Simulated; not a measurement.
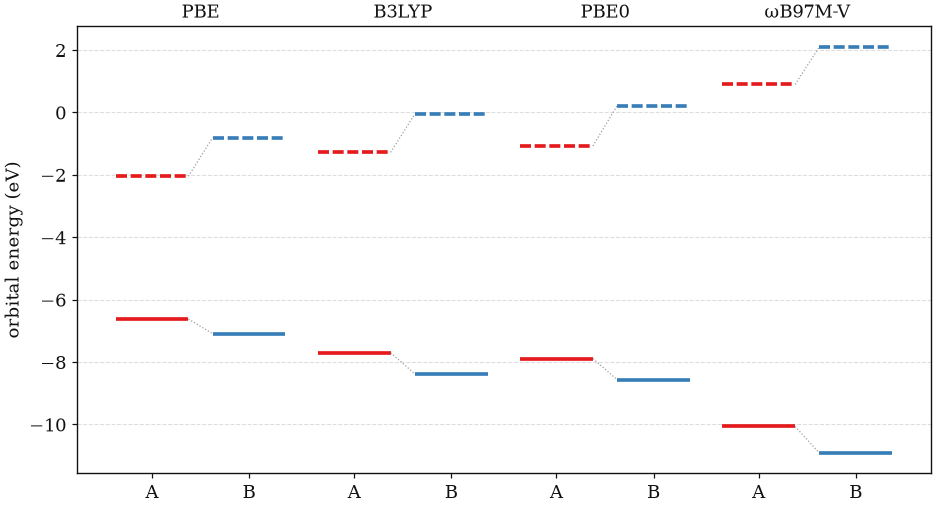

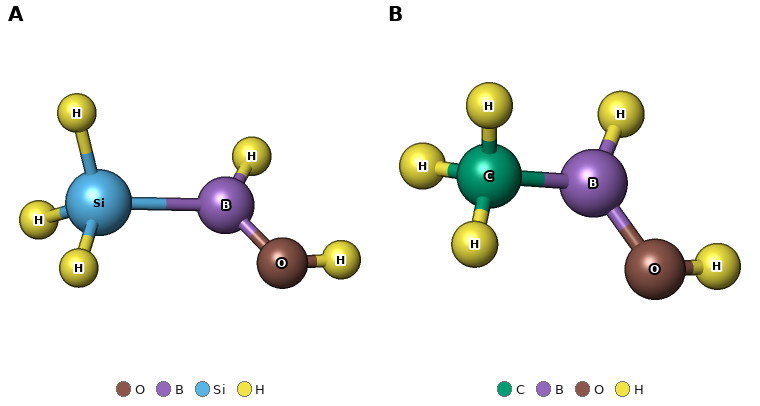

One change: A, BSiH₅O (SMILES OB[SiH3]), becomes B, CH₅BO (SMILES CBO). SiH₃ on B is replaced by CH₃. HOMO (solid) and LUMO (dashed) computed in def2-TZVPP at PBE0-D4/def2-TZVP geometries, both minima by their frequencies, gas phase. Empty levels above zero depend strongly on the basis.

**What does the change do to HOMO and LUMO?**

PBE: the HOMO falls by 0.47 eV, the LUMO rises by 1.24 eV, and the separation goes from 4.58 to 6.29 eV. B3LYP: the HOMO falls by 0.67 eV, the LUMO rises by 1.23 eV, and the separation goes from 6.43 to 8.33 eV. PBE0: the HOMO falls by 0.68 eV, the LUMO rises by 1.29 eV, and the separation goes from 6.82 to 8.78 eV. ωB97M-V: the HOMO falls by 0.85 eV, the LUMO rises by 1.20 eV, and the separation goes from 10.96 to 13.02 eV.

**Do the functionals agree on the effect?**

They agree on the direction for both levels; the HOMO shift lies between −0.85 and −0.47 eV and the LUMO shift between 1.20 and 1.29 eV, while the separations themselves differ by up to 6.7 eV between functionals.
